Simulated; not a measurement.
# 4-layer 1T-CdI2 (AA) in a perpendicular field, part 2 of 3

Wanted: the out-of-plane response of the 4-layer 1T-CdI2 (AA). A positive field points along +c.

Plane-wave DFT, PBE-D3(BJ), built-in PAW (set soft_1); PAW set soft_1.

So far. Step 2 (Relaxation): The lattice constant a goes from 4.330 to 4.243 Å.

**3. Single point, field 0**

A sawtooth potential applies the field, turning back in the middle of the vacuum. With the dipole correction the typed value is the field outside the slab. The induced dipole is small, so the SCF threshold is tight.

The cell differs from the one that the last finished run ended in (c 70.192 → 41.968 Å).

input.yaml reads:

```yaml
crystal:
  lattice:
    - [4.2427021475, 0.0, 0.0]
    - [-2.1213510738, 3.6742878405, 0.0]
    - [0.0, 0.0, 41.9678365361]
  atoms:
    - { symbol: I, position: [0.6666666667, 0.3333333333, 0.2144499394] }
    - { symbol: Cd, position: [0.0, 0.0, 0.2558386156] }
    - { symbol: I, position: [0.3333333333, 0.6666666667, 0.2970903871] }
    - { symbol: I, position: [0.6666666667, 0.3333333333, 0.3774183886] }
    - { symbol: Cd, position: [0.0, 0.0, 0.418640238] }
    - { symbol: I, position: [0.3333333333, 0.6666666667, 0.459862732] }
    - { symbol: I, position: [0.6666666667, 0.3333333333, 0.540137268] }
    - { symbol: Cd, position: [0.0, 0.0, 0.581359762] }
    - { symbol: I, position: [0.3333333333, 0.6666666667, 0.6225816114] }
    - { symbol: I, position: [0.6666666667, 0.3333333333, 0.7029096129] }
    - { symbol: Cd, position: [0.0, 0.0, 0.7441613844] }
    - { symbol: I, position: [0.3333333333, 0.6666666667, 0.7855500606] }
kpoints:
  mp_grid: { grid: [12, 12, 1] }
  band_path:
    path: [[0, 0, 0], [0.5, 0, 0], [0.33333333, 0.33333333, 0], [0, 0, 0]]
    npoints: 16
hamiltonian:
  xc: pbe
  dispersion: d3bj
  pseudopotentials: { kind: paw, paw: { folder: soft_1 } }
scf:
  occupations: { method: fermi_dirac, width: 0.02585 }
  convergence: { dr2_threshold: 1.0e-10 }
efield:
  axis: 3
  dipole_correction: true
  ramp_position: 0.97
  ramp_width: 0.06
  amplitude: 0
output:
  dos: { projected: true, e_range: [-6, 5] }
  write_potential: true
  write_density: true
  volumetric_format: npy
  elf: true
```

Launch:

```bash
> dft run input.yaml --threads 4 --pin off --max-ram 12288MiB --backend cpu --events-out ev --progress --plain --runs-dir out
```

Numbers of over 12 decimals in the logs are rounded to 6 here.

Output:

```text
[...]
Crystal: 12 atoms, lattice volume = 654.233 Å³
Basis set: ecut = 420 eV, 12735 PW (Γ)
Bands: 130, of which v1, the nominal top of the filled ones, is band 108 counted from 1 (107 counted from 0)
Symmetry: 6 space group operations
k-points: 19 of 144 (time reversal used)
[...]
SCF iter   1: F=—  HF=-93134.185647 eV  |F-HF|=—  |Δ(HF+E_count)|=         —  Δρ=1.58e-2  dr2=4.48e0  ethr=2.11e-3  p=0.000 e·Å  D=2.51e-13 V/Å  ΔV_dip=-0.00 eV  dr2_dipole=2.55e-10  V_vac-E_F(+/−)=4.87/4.87 eV  ⟨swp⟩=3.8  Hψ=14137  notcnv=0
efield: sawtooth ramp at fractional position 0.9700 (set: `efield.ramp_position`, or a place that a band, a saddle search or an elastic batch's reference lends), width 0.0600; the density the first Hamiltonian is built on has a dipole p = 0.000 e·Å; the dipole correction subtracts the counter field D = 2.51e-13 V/Å, which shifts the + side's vacuum level by -0.00 eV against the − side's; the planar-averaged density in the ramp window peaks in size at 8.5e-7 e/Å³
[...]
SCF iter   2: F=—  HF=-93133.000391 eV  |F-HF|=—  |Δ(HF+E_count)|=    1.19e0  Δρ=8.18e-3  dr2=5.30e-1  ethr=2.08e-3  p=0.000 e·Å  D=2.64e-6 V/Å  ΔV_dip=-0.00 eV  dr2_dipole=5.43e-10  V_vac-E_F(+/−)=5.14/5.14 eV  ⟨swp⟩=4.2  Hψ=4418  notcnv=0  defer=32
[...]
SCF iter  12: F=-93132.865709 eV  HF=-93132.865709 eV  |F-HF|=2.76e-10  |Δ(HF+E_count)|=  7.57e-10  Δρ=8.68e-8  dr2=6.49e-11  ethr=1.00e-12  p=0.000 e·Å  D=1.24e-8 V/Å  ΔV_dip=-0.00 eV  dr2_dipole=1.54e-14  V_vac-E_F(+/−)=5.06/5.06 eV  ⟨swp⟩=13.5  Hψ=12608  notcnv=0
SCF 1 converged in 12 iterations: F = -93132.865709 eV  dr2 = 6.49e-11
[...]
NSCF: frozen V_eff on 49 k-points
efield: sawtooth ramp at fractional position 0.9700 (kept from the solve that this one continues, or follows in the run), width 0.0600; the density the first Hamiltonian is built on has a dipole p = 0.000 e·Å; the dipole correction subtracts the counter field D = 1.24e-8 V/Å, which shifts the + side's vacuum level by -0.00 eV against the − side's; the planar-averaged density in the ramp window peaks in size at 7.9e-7 e/Å³
[...]
SCF converged after 12 iterations
Free energy (F): -93132.865709 eV
[...]
Internal energy: -93132.865709 eV  (E = F + TS)
E sigma→0 (E₀):  -93132.865709 eV
Fermi energy:    3.151632 eV
Dipole field:    D = -0.000000 V/Å  (p = -0.000000 e·Å, saw-weighted, corrected)
Work function:   Φ+ = 5.0622 eV   Φ− = 5.0622 eV
Levels:          The Fermi level and band energies are counted from a zero that moves with the ramp; work functions are not
[...]
--- Band table (eV; the first three rows and the last of 19) ---
  k-point 0: bands = [... 104 lower, 1.9346, 1.9346, 1.9582, 1.9582, 4.5021, 4.7738, 5.1385, 5.4585, ... 18 higher]
  k-point 1: bands = [... 104 lower, 1.8238, 1.8876, 1.9408, 1.9700, 4.7877, 4.9893, 5.2626, 5.4946, ... 18 higher]
  k-point 2: bands = [... 104 lower, 1.8166, 1.8525, 1.9215, 1.9632, 5.1791, 5.2530, 5.3623, 5.4679, ... 18 higher]
  k-point 18: bands = [... 104 lower, 1.4329, 1.4329, 1.6313, 1.6313, 4.6447, 4.8463, 5.0993, 5.3098, ... 18 higher]
```

Run time: 87 s. Hardware: 4 threads of Intel Xeon Platinum 8488C (Sapphire Rapids), shared host; peak memory 3.8 GiB.

This step gave:

```yaml
dipole_along_the_normal: -2.89e-7 e·Å
gap_along_the_path: 2.329 eV
smallest_direct_gap_along_the_path: 2.485 eV
ionisation_energy_upper_face: 6.242 eV
electron_affinity_upper_face: 3.914 eV
gap_the_smaller_of_path_and_mesh: 2.329 eV
```

The electron's electrostatic potential energy less the Fermi level oscillates, so the rows of the table below give means over windows of 2.5 Å about each position, cut where the curve ends. Its maxima inside the range that stand out by 2 % of the span (Å: eV): 10.6: -3.57, 14.1: 0.947, 17.5: -3.61, 21.0: 0.938, 24.5: -3.61, 27.8: 0.947, 31.3: -3.57. Its minima: 9.8: -3.90, 11.7: -3.95, 16.6: -3.95, 18.5: -3.96, 23.5: -3.96, 25.4: -3.95, 30.3: -3.95, 32.2: -3.90.

Running mean over a fixed 2.8 Å (it still follows the layers) of the planar mean; the ramp of the sawtooth is left out. Electron's electrostatic potential energy less the Fermi level against z; means over each step:

```csv
z (Å),electron's electrostatic potential energy less the Fermi level (eV)
5.0,5.05
7.5,2.14
10.0,-3.39
12.5,-2.11
15.0,-0.601
17.5,-3.76
20.0,-0.850
22.5,-1.87
25.0,-3.53
27.5,0.0428
30.0,-2.93
32.5,-2.83
35.0,3.41
37.5,5.06
```

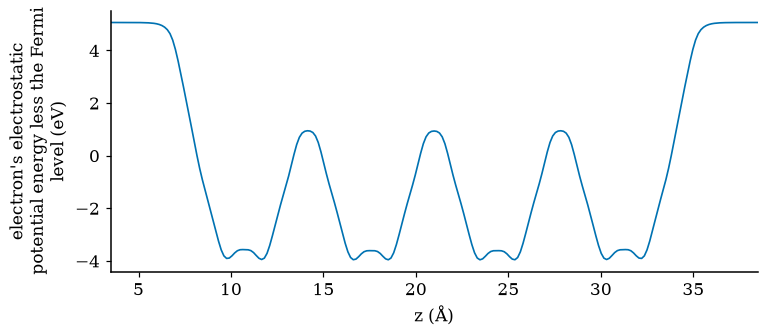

Electron's electrostatic potential energy less the Fermi level, plotted against z.

The density of states has structure finer than the step of the table below, so its rows give means over 0.5 eV, whole bins alone (the curve runs from -6 to 3.13 eV). Peaks (eV: height): -4.95: 29.8, -4.87: 26.4, -4.65: 20.1, -1.97: 23.0, -1.81: 28.7, -1.67: 26.2, -1.48: 51.9.

Table of density of states by energy, zero at the Fermi level of the run, which the smearing sets inside the gap; means over each step:

```csv
energy (eV),density of states (states/eV a cell)
-5.5,0
-5.0,10.2
-4.5,6.16
-4.0,6.17
-3.5,7.42
-3.0,12.7
-2.5,14.0
-2.0,15.2
-1.5,23.2
-1.0,0.908
-0.5,0
0.0,0
0.5,0
1.0,0.233
1.5,6.28
2.0,8.98
2.5,0.796
```

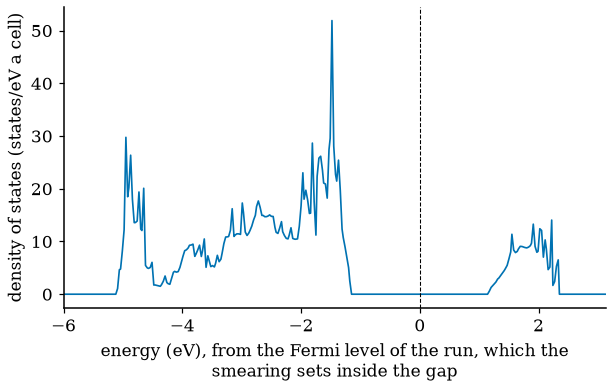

Density of states against energy.

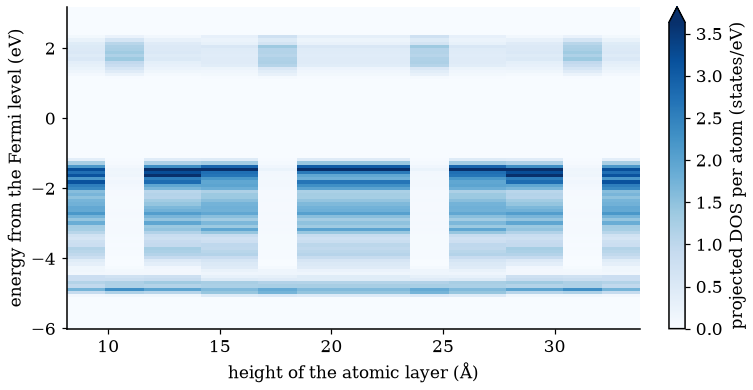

Projected DOS per atom over height of the atomic layer and energy from the Fermi level. Layers: I Cd I I Cd I I Cd I I Cd I from below.

The electronic bands at the labelled points (eV, zero at the Fermi level of the run, which the smearing sets inside the gap):

```csv
point,band 105,band 106,band 107,band 108,band 109,band 110,band 111,band 112
Γ,-1.22,-1.22,-1.19,-1.19,1.35,1.62,1.99,2.31
M,-1.62,-1.52,-1.41,-1.34,1.15,1.18,1.29,1.42
K,-1.72,-1.72,-1.52,-1.52,1.49,1.69,1.95,2.16
Γ,-1.22,-1.22,-1.19,-1.19,1.35,1.62,1.99,2.31
```

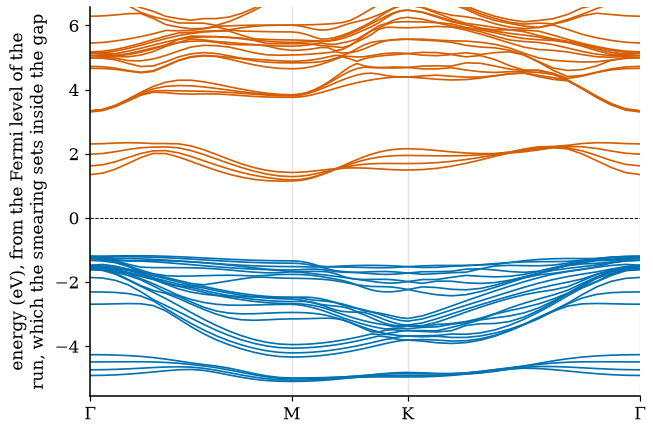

Electronic bands along the path; lines of filled and empty bands in two colours.

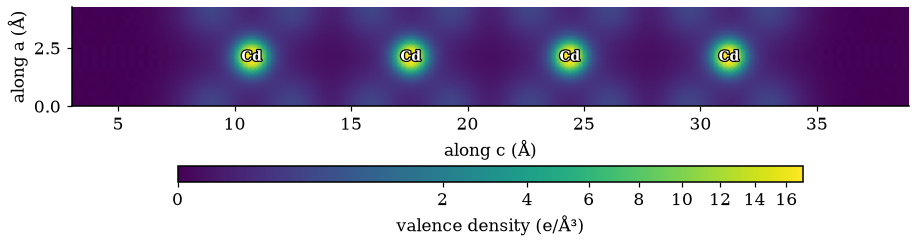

Valence density in the ca plane at fractional y = 0.000, with atoms of Cd within 0.2 Å of it. It is the smooth field of the valence electrons, not physical close to the nuclei. The map starts off the cell's origin, so that atoms lie inside it. The colour scale is stretched toward low values. The far vacuum is left out of the map.

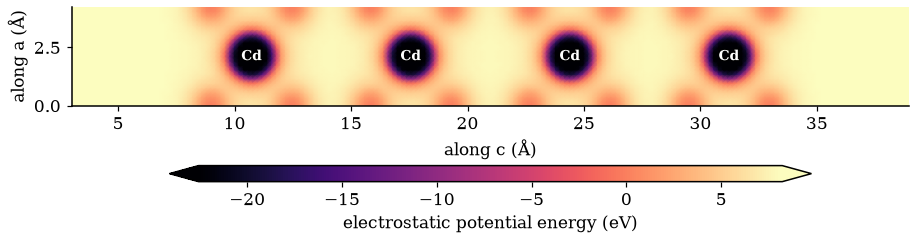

Electrostatic potential energy in the ca plane at fractional y = 0.000, with atoms of Cd within 0.2 Å of it. With pseudopotentials it is smooth inside the atoms' cores, unlike the true potential. The map starts off the cell's origin, so that atoms lie inside it. The far vacuum is left out of the map.

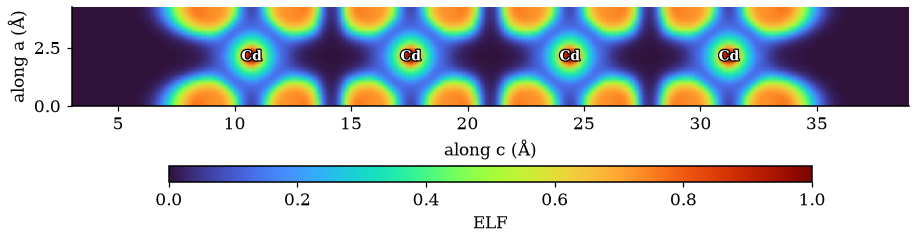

ELF in the ca plane at fractional y = 0.000, with atoms of Cd within 0.2 Å of it. It is the smooth field of the valence electrons, not physical close to the nuclei. The map starts off the cell's origin, so that atoms lie inside it. The far vacuum is left out of the map.

The gap is 2.33 eV, with the valence edge 6.24 eV and the conduction edge 3.91 eV under the upper vacuum level. Spin-orbit coupling, left out in this run, matters for the bands of elements this heavy.

**4. Atoms held, field 0.1 V/Å**

Changes to input.yaml since step 3:

```diff
@@ -35,5 +35,4 @@
   ramp_width: 0.06
-  amplitude: 0
+  amplitude: 0.1
 output:
-  dos: { projected: true, e_range: [-6, 5] }
   write_potential: true
@@ -41,2 +40 @@
   volumetric_format: npy
-  elf: true
```

Output:

```text
[...]
Crystal: 12 atoms, lattice volume = 654.233 Å³
Basis set: ecut = 420 eV, 12735 PW (Γ)
Bands: 130, of which v1, the nominal top of the filled ones, is band 108 counted from 1 (107 counted from 0)
Symmetry: 6 space group operations
k-points: 19 of 144 (time reversal used)
[...]
k-point 0: bands = [... 104 lower, 1.9708, 1.9708, 2.1333, 2.1333, 4.4404, 4.7866, 5.1450, 5.4981, ... 18 higher]
  k-point 1: bands = [... 104 lower, 1.8312, 1.9345, 1.9702, 2.1378, 4.7102, 5.0025, 5.2717, 5.5473, ... 18 higher]
  k-point 2: bands = [... 104 lower, 1.8006, 1.8662, 1.9433, 2.1171, 5.0553, 5.2396, 5.3933, 5.5723, ... 18 higher]
  k-point 18: bands = [... 104 lower, 1.4189, 1.4395, 1.6851, 1.7109, 4.5804, 4.8430, 5.0988, 5.3764, ... 18 higher]
[key lines of the parts left out:]
SCF converged after 13 iterations
Free energy (F): -93132.875102 eV
Fermi energy:    3.163207 eV
Dipole field:    D = 0.051961 V/Å  (p = 0.187866 e·Å, saw-weighted, corrected)
```

Run time: 89 s. Hardware: 4 threads; peak memory 3.3 GiB.

The dipole is 0.188 e·Å, and the gap 2.020 eV.

**5. Atoms held, field -0.1 V/Å**

Changes to input.yaml since step 4:

```diff
@@ -35,3 +35,3 @@
   ramp_width: 0.06
-  amplitude: 0.1
+  amplitude: -0.1
 output:
```

Output:

```text
[...]
Crystal: 12 atoms, lattice volume = 654.233 Å³
Basis set: ecut = 420 eV, 12735 PW (Γ)
Bands: 130, of which v1, the nominal top of the filled ones, is band 108 counted from 1 (107 counted from 0)
Symmetry: 6 space group operations
k-points: 19 of 144 (time reversal used)
[...]
k-point 0: bands = [... 104 lower, 1.9708, 1.9708, 2.1333, 2.1333, 4.4404, 4.7866, 5.1450, 5.4981, ... 18 higher]
  k-point 1: bands = [... 104 lower, 1.8312, 1.9345, 1.9702, 2.1378, 4.7102, 5.0025, 5.2717, 5.5473, ... 18 higher]
  k-point 2: bands = [... 104 lower, 1.8006, 1.8662, 1.9433, 2.1171, 5.0553, 5.2396, 5.3933, 5.5723, ... 18 higher]
  k-point 18: bands = [... 104 lower, 1.4189, 1.4395, 1.6851, 1.7109, 4.5804, 4.8430, 5.0988, 5.3764, ... 18 higher]
[key lines of the parts left out:]
SCF converged after 13 iterations
Free energy (F): -93132.875102 eV
Fermi energy:    3.163207 eV
Dipole field:    D = -0.051961 V/Å  (p = -0.187866 e·Å, saw-weighted, corrected)
```

The job ended after 89 s (4 threads; peak memory 3.3 GiB).

The dipole is -0.188 e·Å, and the gap 2.020 eV.

**6. Atoms held, field 0.2 V/Å**

Changes to input.yaml since step 5:

```diff
@@ -35,3 +35,3 @@
   ramp_width: 0.06
-  amplitude: -0.1
+  amplitude: 0.2
 output:
```

Output:

```text
[...]
Crystal: 12 atoms, lattice volume = 654.233 Å³
Basis set: ecut = 420 eV, 12735 PW (Γ)
Bands: 130, of which v1, the nominal top of the filled ones, is band 108 counted from 1 (107 counted from 0)
Symmetry: 6 space group operations
k-points: 19 of 144 (time reversal used)
[...]
k-point 0: bands = [... 104 lower, 2.0800, 2.0800, 2.3425, 2.3425, 4.3016, 4.7856, 5.1732, 5.6009, ... 18 higher]
  k-point 1: bands = [... 104 lower, 1.9308, 2.0518, 2.1366, 2.3442, 4.5525, 4.9857, 5.3118, 5.6745, ... 18 higher]
  k-point 2: bands = [... 104 lower, 1.7442, 1.9805, 2.0130, 2.3187, 4.8633, 5.1776, 5.4581, 5.7554, ... 18 higher]
  k-point 18: bands = [... 104 lower, 1.4339, 1.4742, 1.8174, 1.8655, 4.4377, 4.8077, 5.1281, 5.5206, ... 18 higher]
[key lines of the parts left out:]
SCF converged after 13 iterations
Free energy (F): -93132.903285 eV
Fermi energy:    3.169526 eV
Dipole field:    D = 0.103949 V/Å  (p = 0.375830 e·Å, saw-weighted, corrected)
```

The job ended after 1.8 min (4 threads; peak memory 3.2 GiB; 7 min of CPU time).

The dipole is 0.376 e·Å, and the gap 1.619 eV.

(Part 2 of 3 ends here.)

[Logs are printed without paths, hosts, clocks, repeated set-up lines and the standing remarks that a program may print on its own settings, such as how far it seeks lower states.]

[Hosts, paths, dates, database ids (printed as entryN), source tags and the programs' standing remarks are cut or masked in the printed files.]

[Maps of the electrostatic potential energy from the program leave out the sawtooth potential of an applied field or a dipole correction, so their vacuum need not be flat; planar profiles and work functions include it.]
